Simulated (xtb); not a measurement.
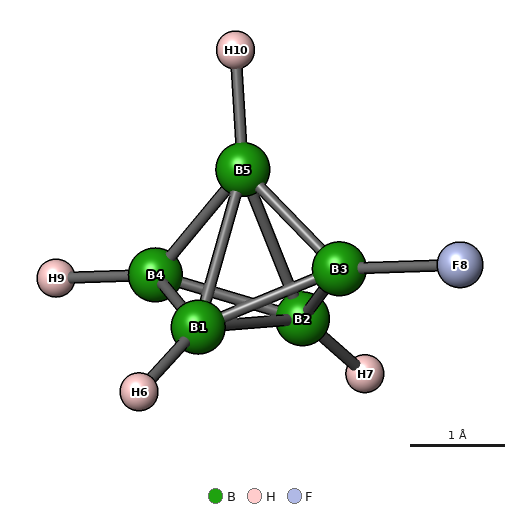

Fig. 1: The structure (ball-and-stick view, seen at a tilt; atoms are numbered from 1 in the order of the input). Bond lengths as drawn: B–B 1.63 to 1.89 Å, B–F 1.59 Å and B–H 1.28 to 1.31 Å.

## B$_{5}$H$_{4}$F (charge −2): calculation of the molecule and its ions

B$_{5}$H$_{4}$F, charge −2, computed with GFN2-xTB (xtb 6.7.1).

The geometry comes from this level: GFN2-xTB.

Input (geo.gen)
```
10 C
 B H F
   1  1      0.11512000      0.67794000      0.84802000
   2  1      0.66828000     -0.85677000     -0.10780000
   3  1      0.71845000      0.67171000     -0.66385000
   4  1     -0.75055000     -0.70184000      0.69386000
   5  1     -0.81999000      0.14406000     -0.70594000
   6  2      0.25452000      1.47405000      1.83427000
   7  2      1.45151000     -1.85467000     -0.23632000
   8  3      1.68249000      1.57405000     -1.55445000
   9  2     -1.54402000     -1.44386000      1.42613000
  10  2     -1.77582000      0.31533000     -1.53391000
```

File xcontrol
```
$chrg -2
$spin 0
$end
```

Launched with:
```bash
xtb geo.gen --gfn 2 --json --dipole --vip -I xcontrol | tee geo.out
```

Log
```
* xtb version 6.7.1
   ID    Z sym.   atoms
    1    5 B      1-5
    2    1 H      6, 7, 9, 10
    3    9 F      8

           -------------------------------------------------
          |                Calculation Setup                |
           -------------------------------------------------

          program call               : xtb geo.gen --gfn 2 --json --dipole --vip -I xcontrol
          coordinate file            : geo.gen
          omp threads                :                     1

molecular fragmentation (1/2 indicates fragments):
1111122112
# atoms in fragment 1/2:     7     3
 fragment masses (1/2) :       74.06        3.02
CMA distance (Bohr)    :   1.323
constraining FC (au)   :  0.0500

           -------------------------------------------------
          |                 G F N 2 - x T B                 |
           -------------------------------------------------

      * Hamiltonian:
        H0-scaling (s, p, d)           1.850000    2.230000    2.230000
        zeta-weighting                 0.500000
      * Dispersion:
        s8                             2.700000
        a1                             0.520000
        a2                             5.000000
        s9                             5.000000
      * Repulsion:
        kExp                           1.500000    1.000000
        rExp                           1.000000
      * Coulomb:
        alpha                          2.000000
        third order                    shell-resolved
        anisotropic                    true
        a3                             3.000000
        a5                             4.000000
        cn-shift                       1.200000
        cn-exp                         4.000000
        max-rad                        5.000000

          ...................................................
          :                      SETUP                      :
          :.................................................:
          :  # basis functions                  28          :
          :  # atomic orbitals                  28          :
          :  # shells                           16          :
          :  # electrons                        28          :
          :  max. iterations                   250          :
          :  Hamiltonian                  GFN2-xTB          :
          :  restarted?                      false          :
          :  GBSA solvation                  false          :
          :  PC potential                    false          :
          :  electronic temp.          300.0000000     K    :
          :  accuracy                    1.0000000          :
          :  -> integral cutoff          0.2500000E+02      :
          :  -> integral neglect         0.1000000E-07      :
          :  -> SCF convergence          0.1000000E-05 Eh   :
          :  -> wf. convergence          0.1000000E-03 e    :
          :  Broyden damping             0.4000000          :
          :  net charge                         -2          :
          :  unpaired electrons                  0          :
          ...................................................

 iter      E             dE          RMSdq      gap      omega  full diag
   1    -12.8829187 -0.128829E+02  0.158E+01    4.34       0.0  T
   2    -13.0418777 -0.158959E+00  0.891E+00    4.39       1.0  T
   3    -12.9491268  0.927510E-01  0.465E+00    4.65       1.0  T
   4    -13.0369148 -0.877881E-01  0.260E+00    4.26       1.0  T
   5    -13.1036893 -0.667744E-01  0.666E-01    4.35       1.0  T
   6    -13.1024363  0.125299E-02  0.673E-01    4.37       1.0  T
   7    -13.1064889 -0.405262E-02  0.209E-01    4.36       1.0  T
   8    -13.1065957 -0.106835E-03  0.450E-02    4.36       1.0  T
   9    -13.1065975 -0.171910E-05  0.326E-02    4.36       1.0  T
  10    -13.1066007 -0.325124E-05  0.757E-03    4.36       4.2  T
  11    -13.1066008 -0.113920E-06  0.606E-03    4.36       5.2  T
  12    -13.1066009 -0.127662E-06  0.104E-03    4.36      30.5  T
  13    -13.1066010 -0.386249E-08  0.268E-04    4.36     117.8  T
  14    -13.1066010 -0.180469E-09  0.938E-05    4.36     337.1  T

   *** convergence criteria satisfied after 14 iterations ***

         #    Occupation            Energy/Eh            Energy/eV
      -------------------------------------------------------------
         1        2.0000           -0.3240048              -8.8166
       ...           ...                  ...                  ...
         8        2.0000           -0.0427115              -1.1622
         9        2.0000           -0.0130266              -0.3545
        10        2.0000            0.0566248               1.5408
        11        2.0000            0.0816724               2.2224
        12        2.0000            0.0816833               2.2227
        13        2.0000            0.1260726               3.4306
        14        2.0000            0.1260829               3.4309 (HOMO)
        15                          0.2861771               7.7873 (LUMO)
        16                          0.2862409               7.7890
        17                          0.3647766               9.9261
        18                          0.4294209              11.6851
        19                          0.5562702              15.1369
       ...                                ...                  ...
        28                          1.4861542              40.4403
      -------------------------------------------------------------
                  HL-Gap            0.1600942 Eh            4.3564 eV
             Fermi-level            0.2061300 Eh            5.6091 eV

 SCC (total)                   0 d,  0 h,  0 min,  0.004 sec
 SCC setup                      ...        0 min,  0.000 sec (  1.685%)
 Dispersion                     ...        0 min,  0.000 sec (  0.878%)
 classical contributions        ...        0 min,  0.000 sec (  0.303%)
 integral evaluation            ...        0 min,  0.001 sec ( 16.527%)
 iterations                     ...        0 min,  0.002 sec ( 50.434%)
 molecular gradient             ...        0 min,  0.001 sec ( 28.910%)
 printout                       ...        0 min,  0.000 sec (  1.075%)

         :::::::::::::::::::::::::::::::::::::::::::::::::::::
         ::                     SUMMARY                     ::
         :::::::::::::::::::::::::::::::::::::::::::::::::::::
         :: total energy             -13.024110286465 Eh    ::
         :: gradient norm              0.000532455204 Eh/a0 ::
         :: HOMO-LUMO gap              4.356384950483 eV    ::
         ::.................................................::
         :: SCC energy               -13.106596942470 Eh    ::
         :: -> isotropic ES            0.557339832830 Eh    ::
         :: -> anisotropic ES          0.021802960366 Eh    ::
         :: -> anisotropic XC         -0.000218007208 Eh    ::
         :: -> dispersion             -0.012243775355 Eh    ::
         :: repulsion energy           0.082486656005 Eh    ::
         :: add. restraining           0.000000000000 Eh    ::
         :: total charge              -2.000000000000 e     ::
         :::::::::::::::::::::::::::::::::::::::::::::::::::::

           -------------------------------------------------
          |        vertical delta SCC IP calculation        |
           -------------------------------------------------

 iter      E             dE          RMSdq      gap      omega  full diag
   1    -13.0638623 -0.130639E+02  0.264E+00    4.36       0.0  T
   2    -13.1114677 -0.476055E-01  0.273E+00    4.44       1.0  T
   3    -13.1128339 -0.136618E-02  0.230E+00    4.44       1.0  T
   4    -13.0678803  0.449536E-01  0.173E+00    4.47       1.0  T
   5    -13.1120868 -0.442065E-01  0.572E-01    4.46       1.0  T
   6    -13.1122517 -0.164864E-03  0.614E-01    4.45       1.0  T
   7    -13.1133122 -0.106054E-02  0.172E-01    4.46       1.0  T
   8    -13.1136167 -0.304489E-03  0.416E-02    4.47       1.0  T
   9    -13.1136005  0.161459E-04  0.801E-02    4.47       1.0  T
  10    -13.1136190 -0.184410E-04  0.142E-02    4.47       2.2  T
  11    -13.1136196 -0.594428E-06  0.298E-03    4.47      10.6  T
  12    -13.1136196 -0.295442E-07  0.918E-04    4.47      34.5  T
  13    -13.1136196 -0.554174E-09  0.350E-04    4.47      90.3  T
     SCC iter.                  ...        0 min,  0.002 sec
     gradient                   ...        0 min,  0.001 sec
------------------------------------------------------------------------
empirical IP shift (eV):    4.8455
delta SCC IP (eV):   -5.0365
------------------------------------------------------------------------
           -------------------------------------------------
          |                Property Printout                |
           -------------------------------------------------

    * Orbital Energies and Occupations

         #    Occupation            Energy/Eh            Energy/eV
      -------------------------------------------------------------
         1        2.0000           -0.5246380             -14.2761
         2        2.0000           -0.2978666              -8.1054
         3        2.0000           -0.2696857              -7.3385
         4        2.0000           -0.2647068              -7.2030
         5        2.0000           -0.2646587              -7.2017
         6        2.0000           -0.2481731              -6.7531
         7        2.0000           -0.2397952              -6.5252
         8        2.0000           -0.2397916              -6.5251
         9        2.0000           -0.2353931              -6.4054
        10        2.0000           -0.1763507              -4.7987
        11        2.0000           -0.1541715              -4.1952
        12        2.0000           -0.1541564              -4.1948
        13        1.5009           -0.1151617              -3.1337
        14        1.4991           -0.1151552              -3.1335 (HOMO)
        15                          0.0491343               1.3370 (LUMO)
        16                          0.0491923               1.3386
        17                          0.1261759               3.4334
        18                          0.2018860               5.4936
        19                          0.3388705               9.2211
        20                          0.3608190               9.8184
        21                          0.3609654               9.8224
        22                          0.3940165              10.7217
        23                          0.4106765              11.1751
        24                          0.4114345              11.1957
        25                          0.6336052              17.2413
       ...                                ...                  ...
        28                          1.2463996              33.9163
      -------------------------------------------------------------
                  HL-Gap            0.1642896 Eh            4.4705 eV
             Fermi-level           -0.0740845 Eh           -2.0159 eV

     #   Z          covCN         q      C6AA      α(0)
     1   5 B        4.366     0.076    21.382     7.451
     2   5 B        4.366     0.076    21.382     7.451
     3   5 B        3.613     0.167    19.336     7.196
     4   5 B        3.739     0.046    21.810     7.542
     5   5 B        4.365     0.076    21.379     7.450
     6   1 H        0.865    -0.225    12.995     5.646
     7   1 H        0.865    -0.225    12.993     5.646
     8   9 F        0.685    -0.506    14.953     4.565
     9   1 H        0.816    -0.259    16.752     6.425
    10   1 H        0.864    -0.226    13.032     5.654

 Mol. C6AA /au·bohr⁶  :       1726.602669
 Mol. C8AA /au·bohr⁸  :      44917.311590
 Mol. α(0) /au        :         65.024998

Wiberg/Mayer (AO) data.
largest (>0.10) Wiberg bond orders for each atom

 ---------------------------------------------------------------------------
     #   Z sym  total        # sym  WBO       # sym  WBO       # sym  WBO
 ---------------------------------------------------------------------------
     1   5 B    3.468 --     6 H    0.914     3 B    0.829     4 B    0.809
                             5 B    0.432     2 B    0.432
     2   5 B    3.468 --     7 H    0.914     3 B    0.830     4 B    0.807
                             5 B    0.433     1 B    0.432
     3   5 B    3.276 --     5 B    0.830     2 B    0.830     1 B    0.829
                             8 F    0.729
     4   5 B    3.397 --     9 H    0.915     1 B    0.809     2 B    0.807
                             5 B    0.807
     5   5 B    3.468 --    10 H    0.914     3 B    0.830     4 B    0.807
                             2 B    0.433     1 B    0.432
     6   1 H    0.949 --     1 B    0.914
     7   1 H    0.949 --     2 B    0.914
     8   9 F    0.780 --     3 B    0.729
     9   1 H    0.932 --     4 B    0.915
    10   1 H    0.949 --     5 B    0.914
 ---------------------------------------------------------------------------

Topologies differ in total number of bonds
Writing topology from bond orders to xtbtopo.mol

molecular dipole:
                 x           y           z       tot (Debye)
 q only:       -0.668      -0.627       0.620
   full:       -0.604      -0.567       0.560       2.541
molecular quadrupole (traceless):
                xx          xy          yy          xz          yz          zz
 q only:       -0.630      -6.487       0.239       6.394       5.994       0.391
  q+dip:       -0.624      -6.451       0.243       6.368       5.963       0.381
   full:       -0.663      -6.852       0.255       6.760       6.331       0.408

           -------------------------------------------------
          | TOTAL ENERGY              -13.031128944231 Eh   |
          | GRADIENT NORM               0.086404686119 Eh/α |
          | HOMO-LUMO GAP               4.470546792799 eV   |
           -------------------------------------------------

------------------------------------------------------------------------
------------------------------------------------------------------------
 total:
 *  cpu-time:     0 d,  0 h,  0 min,  0.013 sec
 * ratio c/w:     1.000 speedup
 SCF:
 *  cpu-time:     0 d,  0 h,  0 min,  0.007 sec
 * ratio c/w:     1.000 speedup
```

Standard error
```
normal termination of xtb
```

Summary

- outcome: converged
- electrons treated: 28
- total energy: −13.024110 hartree
- dispersion energy: −0.012244 hartree
- basis functions: 28
- hardware: 1 thread of Intel Xeon (Granite Rapids), 128 GiB of memory available, shared host
- peak memory: 0.076 GiB
